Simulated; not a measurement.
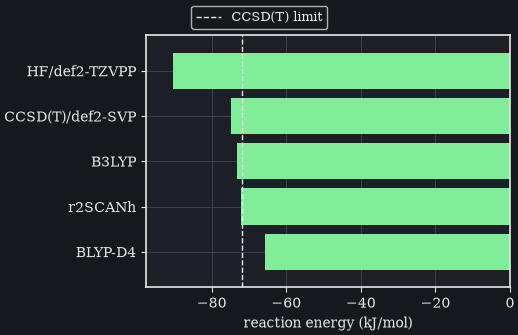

Electronic reaction energy of CH₇ClOSi₂ (CO[SiH]([SiH3])Cl) + NH₃ (N) → CH₆ClNOSi (CO[SiH](N)Cl) + SiH₄ ([SiH4]) (SMILES in brackets) at several levels (functionals in def2-TZVPP unless a basis is named), isolated molecules at PBE0-D4 triple-zeta geometries, minima by their frequencies, no zero-point or thermal terms. The line is frozen-core CCSD(T) at the basis limit (MP2 extrapolated from triple and quadruple zeta, plus CCSD(T) less MP2 in a smaller set). No dispersion term is added to B3LYP and r2SCANh. The distance of CCSD(T)/def2-SVP to the limit includes basis error.

### Which level comes closest to the line (CCSD(T) limit), and which misses most?

Closest r2SCANh (−72.2 kJ/mol), against −72.0 kJ/mol; farthest HF/def2-TZVPP (−90.4 kJ/mol).

### Give the values.

| level | kJ/mol | less CCSD(T) limit |
| --- | --- | --- |
| HF/def2-TZVPP | −90.4 | −18.4 |
| CCSD(T)/def2-SVP | −74.8 | −2.9 |
| B3LYP | −73.2 | −1.2 |
| r2SCANh | −72.2 | −0.2 |
| BLYP-D4 | −65.7 | 6.2 |
| CCSD(T) limit | −72.0 | 0.0 |

Note: one conformer of each flexible molecule.
